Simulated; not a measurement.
# Two runs on Co3

System: Co3, charge −1, multiplicity 7.
Method of run A: UKS PBE0-D4/def2-TZVPD.

The geometry comes from this level: r2SCAN-D4/def2-TZVPD. Text and figures count atoms from 1; the logs count them from 0 in places.

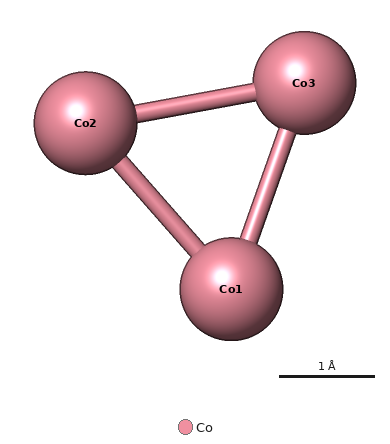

The structure (ball-and-stick view, seen on its broad side; atoms are numbered from 1 in the order of the input). Sticks mark near contacts.

Input, run A:
```yaml
crystal:
  periodic: [false, false, false]
  atoms:
    - {symbol: Co, position_ang: [0.927052, -0.954170, -0.037969]}
    - {symbol: Co, position_ang: [0.370324, 1.306958, -0.080020]}
    - {symbol: Co, position_ang: [-1.297365, -0.352788, 0.117989]}
basis:
  gaussian: {orbitals: def2-TZVPD, initial_orbitals: start.molden}
total_charge: -1
magnetization: {spin_polarized: true, initial_magnetization: 6}
hamiltonian: {xc: pbe0, dispersion: d4}
scf: {omitted_lower_state_checks: [starts]}
output: {orbitals: {seedname: orbitals}}
```

Launched with:
```bash
dft run in.yaml --threads 4 --pin off --events-out ev --progress --plain --max-ram 3916MiB
```

Hardware: 4 threads of Arm Neoverse V2, 23 GiB of memory available, shared host.

Output (run A):
```
Functional definition: PBE0
  parameter a = 0.25
  parameter kappa = 0.804
  parameter beta = 0.06672455060314922
  exchange = (1 - a)*pbe_x(kappa = kappa, mu = beta*pi^2/3) + a*exact_x
  correlation = pbe_c(beta = beta)
these checks for a lower state are left out or cut short: starts
1344 factors; integrals over basis functions are off by at most 4.3e-4 eV
mean field evaluation 1: about -112861.5704 eV, gradient 5.9e0 eV
mean field evaluation 2: about -112861.9442 eV, gradient 7.0e-1 eV
mean field evaluation 4: about -112862.1003 eV, gradient 3.1e-1 eV
mean field evaluation 8: about -112862.1017 eV, gradient 2.9e-4 eV
mean field evaluation 16: about -112862.1017 eV, gradient 6.5e-6 eV
mean field -112862.10171549 eV, -4147.6057373639 hartree, gradient 6.6e-6 eV, S^2 13.028136; 0 other end points of the search recorded, 0 dependent functions left out
reference -112862.10173865 eV, -4147.6057382153 hartree; 44, 38 occupied and 100, 106 virtual orbitals, 1344 factors
Total energy: -112862.17000460 eV, -4147.6082469427 hartree
Checks for a lower state left out: starts
```

For run B the input was changed thus:
```diff
-  gaussian: {orbitals: def2-TZVPD, initial_orbitals: start.molden}
+  gaussian: {orbitals: def2-SVPD, initial_orbitals: start.molden}
```

Predict how the results change.

The total energy of run B is 386.4 kcal/mol higher, which measures the change of settings and not a stability. The LUMO goes from 1.79 to 1.66 eV. The basis functions go from 144 to 102.

Output (run B):
```
Functional definition: PBE0
  parameter a = 0.25
  parameter kappa = 0.804
  parameter beta = 0.06672455060314922
  exchange = (1 - a)*pbe_x(kappa = kappa, mu = beta*pi^2/3) + a*exact_x
  correlation = pbe_c(beta = beta)
these checks for a lower state are left out or cut short: starts
1075 factors; integrals over basis functions are off by at most 8.0e-4 eV
mean field evaluation 1: about -112844.3484 eV, gradient 1.1e1 eV
mean field evaluation 2: about -112845.0138 eV, gradient 8.1e-1 eV
mean field evaluation 4: about -112845.1891 eV, gradient 4.3e-1 eV
mean field evaluation 8: about -112845.1953 eV, gradient 4.0e-2 eV
mean field evaluation 16: about -112845.2296 eV, gradient 7.4e-2 eV
mean field evaluation 32: about -112845.3426 eV, gradient 6.4e-2 eV
mean field -112845.34400661 eV, -4146.9899029214 hartree, gradient 4.0e-6 eV, S^2 13.114841; 0 other end points of the search recorded, 0 dependent functions left out
reference -112845.34402795 eV, -4146.9899037057 hartree; 44, 38 occupied and 58, 64 virtual orbitals, 1075 factors
Total energy: -112845.41229390 eV, -4146.9924124331 hartree
Checks for a lower state left out: starts
```

The two runs side by side:

| quantity | run A | run B |
| --- | --- | --- |
| outcome | converged | converged |
| total energy (hartree) | −4147.608247 | −4146.992412 |
| HOMO (eV) | 0.31 | 0.28 |
| LUMO (eV) | 1.79 | 1.66 |
| ⟨S²⟩ | 13.028 | 13.115 |
| basis functions | 144 | 102 |
| wall time (shared host) | 30 s | 33 s |

For both runs: The highest filled orbital lies above zero: either the extra electron isn't bound at this level, or the self-interaction error of the functional lifts the level.
